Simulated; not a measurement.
Input file:

```
crystal:
  periodic: [false, false, false]
  atoms:
    - { symbol: Si, position_ang: [1.116742, 0.466285, -0.720927] }
    - { symbol: "N", position_ang: [1.919483, -1.073853, -0.361846] }
    - { symbol: O, position_ang: [-0.262506, 0.260226, -1.627885] }
    - { symbol: C, position_ang: [-1.405281, 1.043903, -1.511367] }
    - { symbol: H, position_ang: [2.162601, 1.282636, -1.431286] }
    - { symbol: H, position_ang: [0.662464, 1.164174, 0.542873] }
    - { symbol: H, position_ang: [0.760714, -1.116451, 1.65605] }
    - { symbol: Si, position_ang: [-0.562859, -0.743524, 2.127483] }
    - { symbol: H, position_ang: [1.326664, -1.849887, -0.051258] }
    - { symbol: H, position_ang: [2.627218, -1.385621, -1.036152] }
    - { symbol: H, position_ang: [-1.570242, 1.408916, -0.465094] }
    - { symbol: H, position_ang: [-1.373489, 1.938989, -2.178333] }
    - { symbol: H, position_ang: [-2.299627, 0.445267, -1.799265] }
    - { symbol: H, position_ang: [-1.140542, -1.835137, 2.990891] }
    - { symbol: H, position_ang: [-0.490821, 0.529009, 2.92489] }
    - { symbol: H, position_ang: [-1.470321, -0.534632, 0.941225] }
basis:
  gaussian: { orbitals: def2-SVP }
hamiltonian:
  xc: lda
relax:
  f_tol: 0.03
  max_steps: 50
output:
  orbitals: {}
```

Command:

```sh
dft run input.yaml --threads 4 --pin off --max-ram 5120MiB --backend cpu --events-out ev --progress --plain --runs-dir out
```

The fields are those of the run's last geometry, not of the input's.

These are results of RKS LDA/def2-SVP, not measurements.

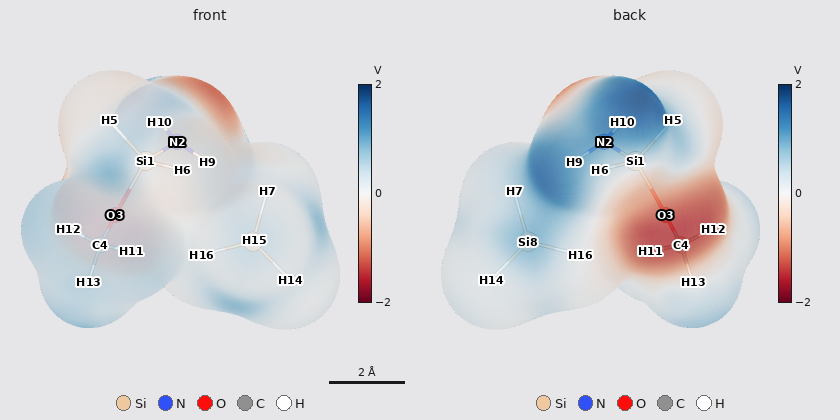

CH₇NOSi···SiH₄. The electrostatic potential painted on the density surface at 0.002 e/bohr³, seen from the front and from behind; red is negative and blue positive.

Describe the electrostatic potential map.

The most negative region (about −1.4 V) lies over O3, the most positive (about +1.7 V) over H10. O3 is a likely acceptor of a hydrogen bond.

Run time: the LDA/def2-SVP relaxation behind this (16 atoms in its input) took 28 s of wall time on 4 threads of Arm Neoverse N1, with a peak memory of 0.18 GiB. The host was shared with other jobs. The program was a development build.
